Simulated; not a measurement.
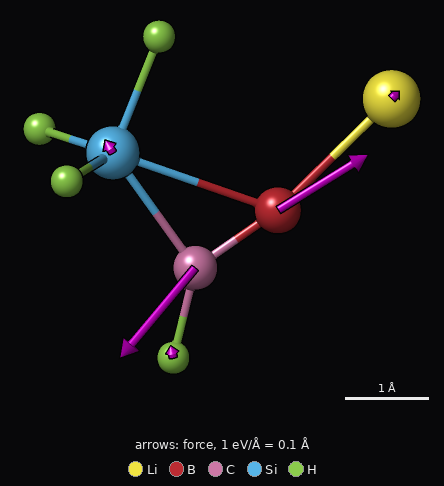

Starting geometry of CH₄BLiSi with the computed forces as purple arrows. The picture is a ball-and-stick view, seen at a tilt.



Method: RKS PBE-D4/def2-SVP.

Input file:
```yaml
crystal:
  periodic: [false, false, false]
  atoms:
    - {symbol: Li, position_ang: [-1.643326, 1.622980, 1.526396]}
    - {symbol: B, position_ang: [-0.274066, 1.251950, 0.219492]}
    - {symbol: C, position_ang: [0.550296, 0.814738, -0.559537]}
    - {symbol: Si, position_ang: [0.125887, -0.844639, -0.091279]}
    - {symbol: H, position_ang: [1.311143, 1.229771, -1.308083]}
    - {symbol: H, position_ang: [-0.458253, -1.471554, -1.299469]}
    - {symbol: H, position_ang: [1.333096, -1.405743, 0.557474]}
    - {symbol: H, position_ang: [-0.944777, -1.197503, 0.955006]}
basis:
  gaussian: {orbitals: def2-SVP}
hamiltonian: {xc: pbe, dispersion: d4}
relax: {f_tol: 0.03, max_steps: 250}
```

Launched with:
```bash
dft run in.yaml --threads 2 --pin off --events-out ev --progress --plain --max-ram 4352MiB
```

Q: Is this structure relaxed? If not, where do the atoms go?

A: It isn't relaxed: the largest force vector, on C3, is 14.55 eV/Å. The final displacements have little in common with the starting forces (cosine between the two patterns 0.23). The largest move after the best rigid fit is that of Li1, 0.59 Å. Largest moves by element: Li 0.59 Å, H 0.37 Å, B 0.29 Å, Si 0.18 Å, C 0.07 Å. Near-neighbour distances that change, for instance: Li1–Si4 3.440 → 4.200 Å, B2–Si4 2.157 → 2.581 Å, B2–C3 1.216 → 1.411 Å, Li1–B2 1.929 → 2.115 Å. Among the angles between lasting bonds that change: H6–Si4–H7 121.2° → 106.3°, C3–Si4–H8 124.1° → 109.8°, B2–C3–Si4 90.3° → 103.4°. The energy falls by 42.7 kcal/mol in 8 geometry steps. The largest force component goes from 10 to 0.012 eV/Å.

Run time: the run behind this (8 atoms in its input) needed 17 s of wall time on 2 threads of Arm Neoverse V1. The host was shared with other jobs. The program was a development build.
